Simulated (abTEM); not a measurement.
# MgH₂: tilting the beam through the 110 reflection

MgH₂ in the tetragonal space group P4₂/mnm, a = 4.537 Å and c = 2.993 Å. A beam of 300 keV electrons is tilted in steps through the Bragg condition of 110 (1.0 on the axis, a tilt of 3.07 mrad), in a multislice simulation (abTEM) with the atoms at rest. It is also turned 37 mrad off the zone axis [001], so that at the Bragg condition 86 % or more of the intensity stays in the row of reflections through the direct beam and 110.

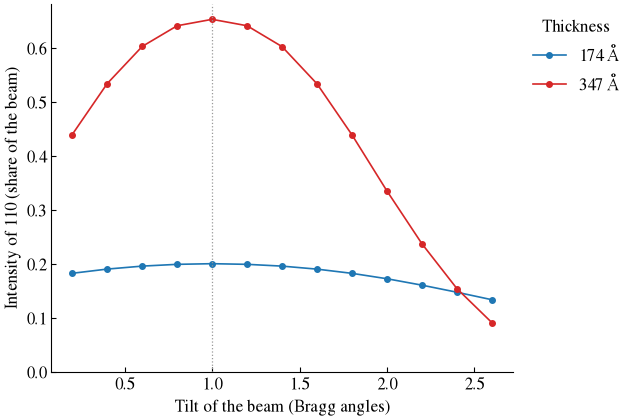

Behind 174 Å the curve is a single broad hump of 20 %. Behind 347 Å the highest value shown is 65 %, at the Bragg condition. The potential includes the change by bonding. With free atoms alone the curve for 347 Å would differ by up to 2 % of its highest value; such differences let electron diffraction measure bonding.

The run (abTEM, rocking curves, MgH2) took 26 s on 1 thread of Arm Neoverse V2, shared host.
